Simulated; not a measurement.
# TlAgI₂: zone-centre modes as displacements

TlAgI₂, tetragonal, space group P4̄m2 (No. 115), a = 4.708 Å and c = 7.640 Å. The arrows show how the atoms move in three of the vibrations at the zone centre; half a period later all arrows turn round. Modes computed with PBEsol by linear response (a plane-wave cutoff of 420 eV and 6 × 6 × 4 k-points).

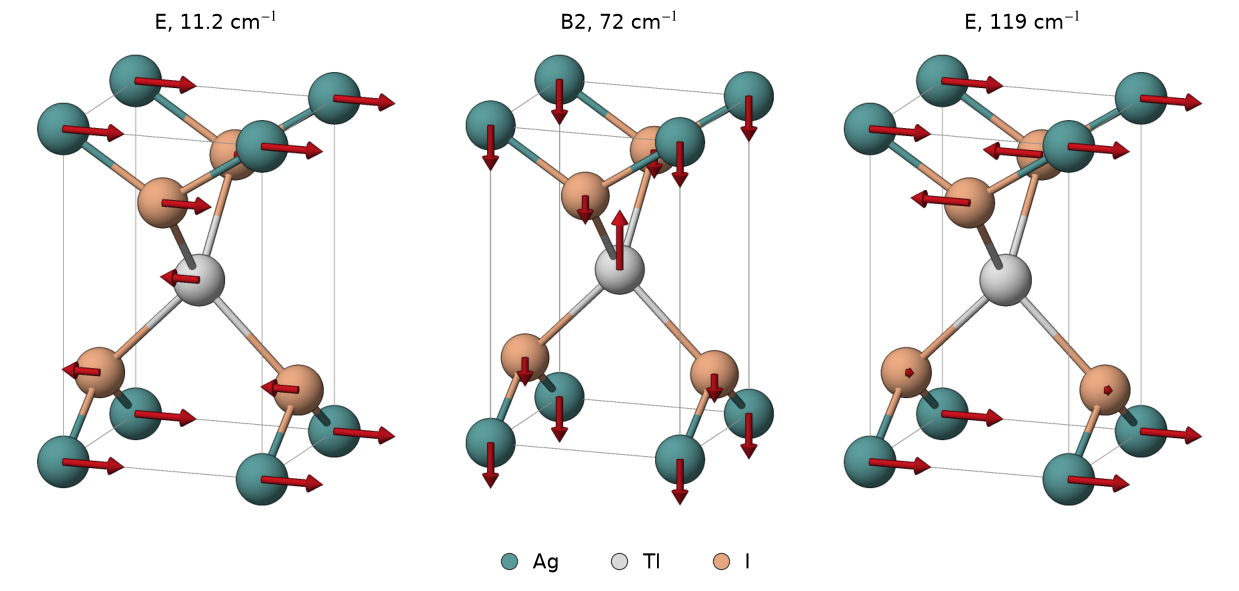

The E mode at 11.2 cm⁻¹ is twofold, so the motion can also point elsewhere; in it I has 41 % of the kinetic energy. The B2 mode at 72 cm⁻¹: Tl has 63 % of the kinetic energy. The E mode at 119 cm⁻¹ is twofold, so the motion can also point elsewhere; in it only Ag and I atoms move. It absorbs infrared light. For polar vibrations these are the transverse frequencies; the longitudinal partner, which the crystal's own electric field lifts, lies higher.

This is a hypothetical crystal: its structure was drawn up for calculations, not measured.

Measured cost: 2.4 min on 4 threads of Arm Neoverse V2, shared host (DFPT phonons, PBEsol, TlAgI2, 4 atoms, k-mesh 6×6×4, cutoff 420 eV).
